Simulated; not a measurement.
# WS: one candidate structure, part 3 of 3

Where does WS go from the start given, hexagonal BN type (P6_3/mmc, No. 194)?

DFT PBE, scalar-relativistic, plane waves, PAW. Earlier steps stand in the parts before.

**5. The relaxation**

Contents of input.yaml:

```yaml
crystal:
  lattice:
    - [4.0426498323, 0.0, 0.0]
    - [-2.0213249161, 3.5010374533, 0.0]
    - [0.0, 0.0, 4.9855132224]
  atoms:
    - { symbol: W, position: [0.3333333333, 0.6666666667, 0.25] }
    - { symbol: W, position: [0.6666666667, 0.3333333333, 0.75] }
    - { symbol: S, position: [0.3333333333, 0.6666666667, 0.75] }
    - { symbol: S, position: [0.6666666667, 0.3333333333, 0.25] }
basis:
  ecutwfc: 420
kpoints:
  mp_grid: { grid: [12, 12, 10] }
hamiltonian:
  xc: pbe
scf:
  occupations: { method: gaussian, width: 0.1 }
output:
  forces: true
  stress: true
  eigenvalues: true
  write_density: true
  write_potential: true
  elf: true
  volumetric_format: npy
relax:
  adjacent_minimum: "off"
  f_tol: 0.01
  max_steps: 80
  cell: { stress_tol: 0.05 }
```

The run is started by

```sh
> dft run input.yaml --threads 1 --pin off --max-ram 2560MiB --backend cpu --events-out ev --progress --plain --runs-dir out
```

The program printed (excerpt; [...] marks lines left out):

```text
Warning: RAYON_NUM_THREADS=1 ignored (pool sized by the plan → 1); use --threads N
[...]
Pseudopotentials: kind: paw
Pseudopotential: W, paw, valence charge 14, recommended cutoff 420 eV (normal), W.paw
Pseudopotential: S, paw, valence charge 6, recommended cutoff 420 eV (normal), S.paw
Functional definition: PBE
[...]
Crystal: 4 atoms, lattice volume = 70.562 Å³
[...]
  cell:  # Å, volume = 70.5125 Å³
    - [4.041877884229826, -2.886213385535701e-11, 0.0]
    - [-2.020938942089918, 3.500368926751959, 0.0]
    - [0.0, 0.0, 4.983896869518567]
  atoms:
    - { symbol: W, position: [0.33333333333333326, 0.6666666666666665, 0.25] }
    - { symbol: W, position: [0.6666666666666665, 0.33333333333333326, 0.75] }
    - { symbol: S, position: [0.33333333333333326, 0.6666666666666665, 0.75] }
    - { symbol: S, position: [0.6666666666666665, 0.33333333333333326, 0.25] }
```

Run time: 16 s. Hardware: 1 thread of Intel Xeon Platinum 8488C (Sapphire Rapids), shared host; peak memory 0.53 GiB.

The steps of the relaxation:

```csv
step,energy from step 1 (eV/cell),largest force component (eV/Å),pressure (GPa),volume (Å³)
1,0.0000,0.0000,-0.10,70.56
2,0.0000,0.0000,0.02,70.51
3,0.0000,0.0000,0.02,70.51
```

Step 1 is the start. Step 3 repeats the geometry before it on a plane-wave basis chosen anew for that cell, so its energy need not be comparable with the rows above.

|  | before | after | change |
| --- | --- | --- | --- |
| a (Å) | 4.043 | 4.042 | 0.0 % |
| b (Å) | 4.043 | 4.042 | 0.0 % |
| c (Å) | 4.986 | 4.984 | 0.0 % |
| volume (Å³/atom) | 17.64 | 17.63 | -0.1 % |
| shortest distance (Å) | 2.334 | 2.334 | 0.0 % |
| space group (0.01 Å) | P6_3/mmc | P6_3/mmc | same |

Forces and stress were held to the start's 24 operations: a distortion of lower symmetry was not tested.

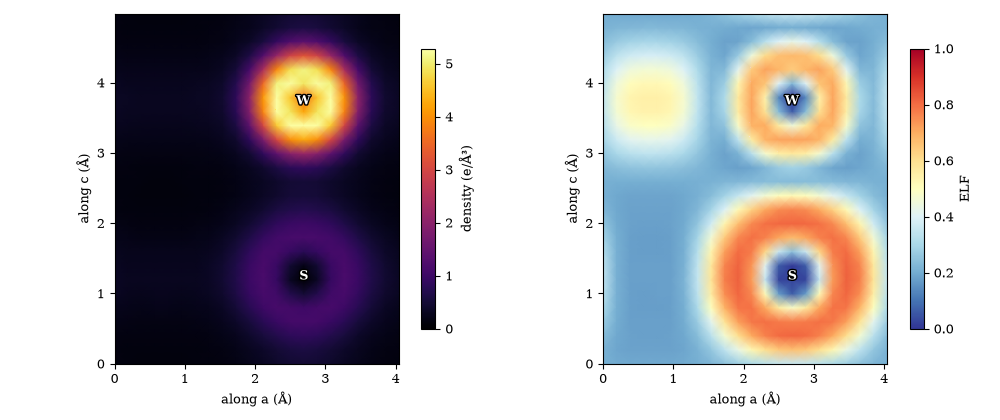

Density (left) and ELF (right) in a lattice plane of the grid's cell (edges 4.04 and 4.98 Å, at 0.333 of the third edge), which holds W and S. Only atoms in the plane are labelled. Both are smooth fields of the valence electrons: close to the nuclei they are not physical.

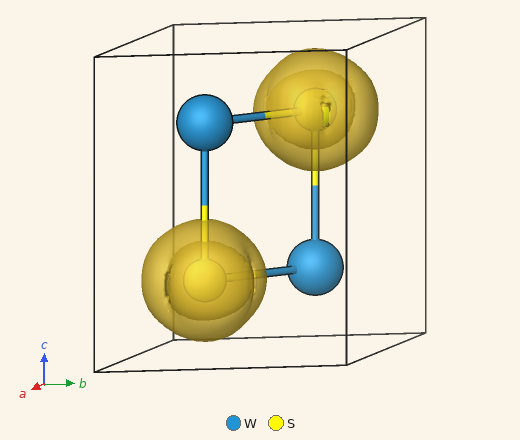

Surface of ELF = 0.75, drawn in one cell.

Outside the cores ELF peaks at 0.85 on the S–W line, 0.8 Å from S; 0.81 in the shell around S, 0.7 Å from S.

**6. Changed: xc rpbe, hubbard.sites [{species: W, l: d, u_eff: 6.0}], hubbard.double_counting fll, accuracy high**

Contents of input.yaml:

```yaml
crystal:
  lattice:
    - [4.0418778842, 0.0, 0.0]
    - [-2.0209389421, 3.5003689268, 0.0]
    - [0.0, 0.0, 4.9838968695]
  atoms:
    - { symbol: W, position: [0.3333333333, 0.6666666667, 0.25] }
    - { symbol: W, position: [0.6666666667, 0.3333333333, 0.75] }
    - { symbol: S, position: [0.3333333333, 0.6666666667, 0.75] }
    - { symbol: S, position: [0.6666666667, 0.3333333333, 0.25] }
basis:
  ecutwfc: 420
kpoints:
  mp_grid: { grid: [12, 12, 10] }
hamiltonian:
  xc: rpbe
  hubbard: { sites: [{ species: W, l: d, u_eff: 6.0 }], double_counting: fll }
scf:
  occupations: { method: gaussian, width: 0.1 }
output:
  forces: true
  eigenvalues: true
  stress: true
accuracy: high
```

The run is started by

```sh
> dft run input.yaml --threads 1 --pin off --max-ram 2560MiB --backend cpu --events-out ev --progress --plain --runs-dir out
```

The program printed (excerpt; [...] marks lines left out):

```text
Warning: RAYON_NUM_THREADS=1 ignored (pool sized by the plan → 1); use --threads N
W: projections on atomic orbitals take those of the free atom [Kr 4d10 4f14] 5s2 5p6 5d4 6s2, of charge +0.00 (hamiltonian.pseudopotentials.projection_atoms); the dataset's partial waves leave at most 6.5e-5 of an orbital's norm unspanned inside its sphere
[...]
  atom   2  W      0.00000000    -0.00000000     0.00000000
  atom   3  S     -0.00000000    -0.00000000    -0.00000000
  atom   4  S      0.00000000     0.00000000     0.00000000
[...]
--- Stress (GPa, compression-positive) ---
        3.088804       0.000000      -0.000000
       -0.000000       3.088804      -0.000000
       -0.000000      -0.000000       0.536450
  P = ⅓ Tr σ = 2.2380 GPa (22.380 kbar)
--- Band table (eV; the first three rows and the last of 114) ---
[... band rows left out ...]
[...]
Occupation matrices written to <dir>
```

It took 12 s on 1 thread of Intel Xeon Platinum 8488C (Sapphire Rapids), shared host; peak memory 0.64 GiB.

| run | ending | energy change | pressure (GPa) | gap (eV) | force (eV/Å) | cycles | time |
| --- | --- | --- | --- | --- | --- | --- | --- |
| step 5 | converged | - | 0.0 | 0.00 | 0.00 | - | 16 s |
| variant | converged | not comparable | 2.2 | 0.00 | 0.00 | 13 | 12 s |

A change of functional puts the total energy on another scale; the pressure goes from 0.0 to 2.2 GPa. The Hubbard U and accuracy level changed too.

**7. Results**

This closing draws on all 3 parts. Changes of volume or cell count from the first structure of part 1.

Formation energies count from the elements, computed with the same settings in runs not shown here.

| quantity | value |
| --- | --- |
| cell | a = 4.042 Å, b = 4.042 Å, c = 4.984 Å, α = 90.00°, β = 90.00°, γ = 120.00° |
| space group | P6_3/mmc (No. 194) |
| volume | 17.63 Å³/atom |
| gap on the mesh | none (metal) |
| formation energy from the elements | +0.593 eV/atom |

**Reading.** The space group stayed P6_3/mmc, and from the first guess the volume went from 24.77 to 17.63 Å³/atom. The formation energy of +0.59 eV/atom is positive, so the elements lie lower than this structure; another structure of the compound can lie lower. The runs treat W without spin-orbit coupling.
